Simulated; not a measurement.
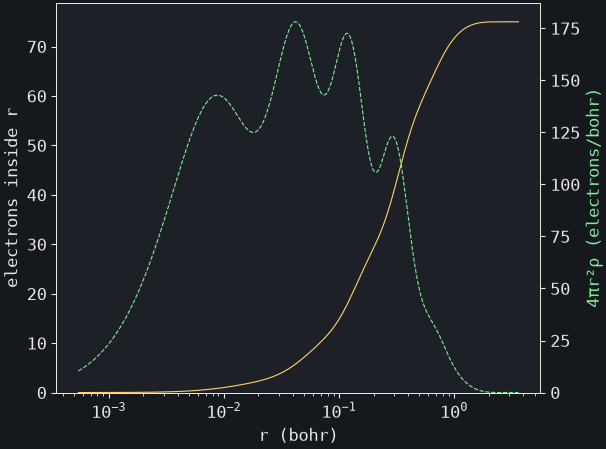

System: the uranium ion U¹⁷⁺, configuration [Xe] 4f14 5d5 6s2 (5d3/2: 4, 5d5/2: 1). Method: Dirac Kohn-Sham, PBE, spin-unpolarised, spherical densities, point nucleus; computed with the in-house radial solver.

```
Z 92
configuration [Xe] 4f14 5d5 6s2
relativity Dirac
functional pbe,pbe
spin unpolarised
j_filling energy
nucleus point
c 137.035999084
```

The plot shows the number of electrons inside radius r (solid) and the radial density 4πr²ρ (dashed).

What does the plot show?

Answer. The count levels off at 75 electrons. Half of them lie within 0.274 bohr, 90 % within 0.775 bohr and 99 % within 1.38 bohr. The radial density has minima at 0.0180, 0.0743 and 0.209 bohr, where the count stands at 2.1, 10.9 and 30.1; these part the shells that the density resolves.

The run behind this took 0.15 s of wall time on one thread (processor not recorded).
